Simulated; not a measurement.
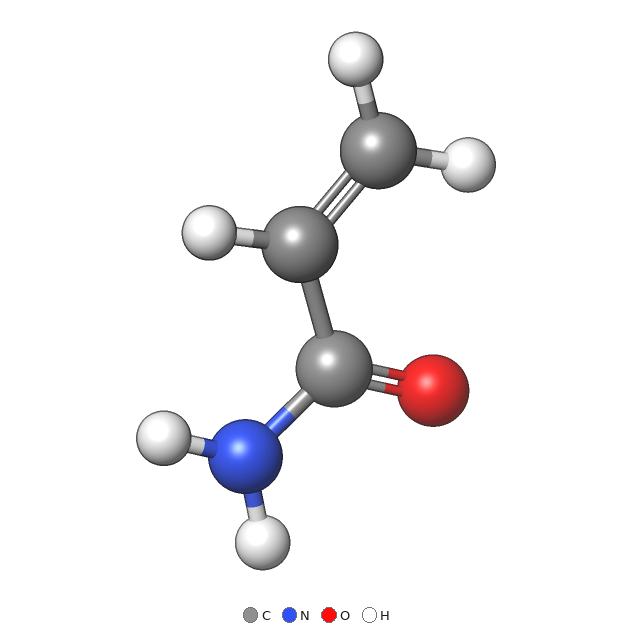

Starting geometry of the run.

Input:

```yaml
crystal:
  periodic: [false, false, false]
  atoms:
    - {symbol: C, position_ang: [-0.550106, -0.304716, 1.693949]}
    - {symbol: C, position_ang: [0.233425, 0.032930, 0.680858]}
    - {symbol: C, position_ang: [-0.264158, -0.057418, -0.720348]}
    - {symbol: N, position_ang: [0.639313, 0.318611, -1.661691]}
    - {symbol: O, position_ang: [-1.382086, -0.434346, -1.005611]}
    - {symbol: H, position_ang: [-0.212468, -0.247938, 2.721521]}
    - {symbol: H, position_ang: [-1.559712, -0.648800, 1.496771]}
    - {symbol: H, position_ang: [1.248952, 0.380835, 0.848856]}
    - {symbol: H, position_ang: [0.367677, 0.280973, -2.628314]}
    - {symbol: H, position_ang: [1.562363, 0.628668, -1.422992]}
basis:
  gaussian: {orbitals: def2-SVP}
hamiltonian: {xc: {name: BLYP}}
md: {timestep: 0.5 fs, n_steps: 50, ensemble: nvt_nose_hoover, temperature: 500, initial_velocities: maxwell_boltzmann, seed: 128}
```

Command:

```sh
dft run in.yaml --threads 4 --pin off --events-out ev --progress --plain --max-ram 10444MiB
```

Output (its end):

```
mean field -6721.73685402 eV, -247.0192732284 hartree, gradient 1.7e-5 eV, S^2 0.000000; 0 other end points of the search recorded, 0 dependent functions left out
the calculation of the forces begins
reference -6721.73714597 eV, -247.0192839574 hartree; 19, 19 occupied and 76, 76 virtual orbitals, 1079 factors
1079 factors; their error is unknown
mean field -6721.73685402 eV, -247.0192732284 hartree, gradient 1.7e-5 eV, S^2 0.000000; 1 other end points of the search recorded, 0 dependent functions left out
the calculation of the forces begins
reference -6721.73714597 eV, -247.0192839574 hartree; 19, 19 occupied and 76, 76 virtual orbitals, 1079 factors
md step    50: t =    25.00 fs  T =   244.1 K  F+E_penalty+E_count = -6721.73685402 eV  E_kin = 0.252425 eV  conserved = -6721.49006657 eV  (52 SCF iters)
Total energy: -6721.73714597 eV, -247.0192839574 hartree
Atom 0 at    -0.534507    -0.409616     1.761127 Å, force     0.242023    -0.447634    -0.460249 eV/Å
Atom 1 at     0.174620     0.146350     0.742167 Å, force    -1.181193    -0.598950    -0.489846 eV/Å
Atom 2 at    -0.262462     0.044990    -0.732565 Å, force    -0.519312    -1.304344     0.607649 eV/Å
Atom 3 at     0.686537     0.191808    -1.739039 Å, force    -0.351580     0.292495    -0.549488 eV/Å
Atom 4 at    -1.379473    -0.388619    -1.011680 Å, force    -0.419554     0.132987    -0.072125 eV/Å
Atom 5 at    -0.251365    -0.457220     2.861387 Å, force    -0.101829     0.269010    -1.209063 eV/Å
Atom 6 at    -1.391326    -1.010930     1.400317 Å, force    -0.268414     0.256441     0.459317 eV/Å
Atom 7 at     1.111863     0.588272     0.887893 Å, force     1.892152     1.144786     0.574238 eV/Å
Atom 8 at     0.294050     0.124582    -2.711776 Å, force     0.307477     0.083105     1.027631 eV/Å
Atom 9 at     1.440498     0.863513    -1.636276 Å, force     0.400229     0.172103     0.111935 eV/Å
Dipole moment:     0.590195     0.295868    -0.021124 e Å
```

The run converged.

Timing: a run of the calculation behind this (10 atoms in its input) needed 45 s on 4 threads of Arm Neoverse V1. The host was shared, and the program was a development build.
